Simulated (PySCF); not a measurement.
```yaml
atoms:
  - { symbol: C, position_ang: [-2.2683, 0.6925, -0.4763] }
  - { symbol: C, position_ang: [-1.6310, -0.3203, 0.0938] }
  - { symbol: C, position_ang: [-0.1725, -0.3557, 0.2482] }
  - { symbol: N, position_ang: [0.4981, -1.2991, 0.7867] }
  - { symbol: O, position_ang: [0.5119, 0.6728, -0.2063] }
  - { symbol: Ge, position_ang: [2.2891, 0.3977, 0.0988] }
  - { symbol: H, position_ang: [-1.7230, 1.5417, -0.8532] }
  - { symbol: H, position_ang: [-3.3396, 0.7079, -0.5842] }
  - { symbol: H, position_ang: [-2.1606, -1.1815, 0.4799] }
  - { symbol: H, position_ang: [-0.0483, -2.0828, 1.1290] }
  - { symbol: H, position_ang: [2.5175, 0.3406, 1.5684] }
  - { symbol: H, position_ang: [2.7265, -0.7915, -0.6817] }
  - { symbol: H, position_ang: [2.7959, 1.6782, -0.4995] }
```

Geometry: GFN2-xTB.

These are results of wB97X-D/def2-SVPD, SCF density, gas phase in PySCF 2.14.0, not measurements.

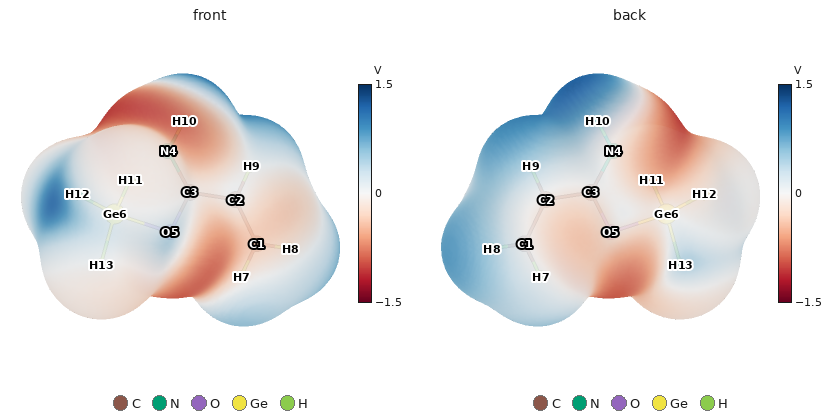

C3H7GeNO (SMILES [H]/N=C(\C=C)[O][GeH3]). The electrostatic potential painted on the density surface at 0.001 e/bohr³, seen from the front and from behind; red is negative and blue positive.

Describe the electrostatic potential map.

The most negative region (about −1.0 V) lies over N4, the most positive (about +1.2 V) over Ge6 and H10. N4 is a likely acceptor of a hydrogen bond.

How polar is the molecule by this calculation?

Its dipole moment is 1.36 D.

Time and hardware: the TDDFT wB97X-D/def2-SVPD run behind this (13 atoms in its input) needed 39 s (wall time) on one thread of Arm Neoverse V2, with a peak memory of 0.84 GiB. The host was shared with other jobs, which can slow a run.
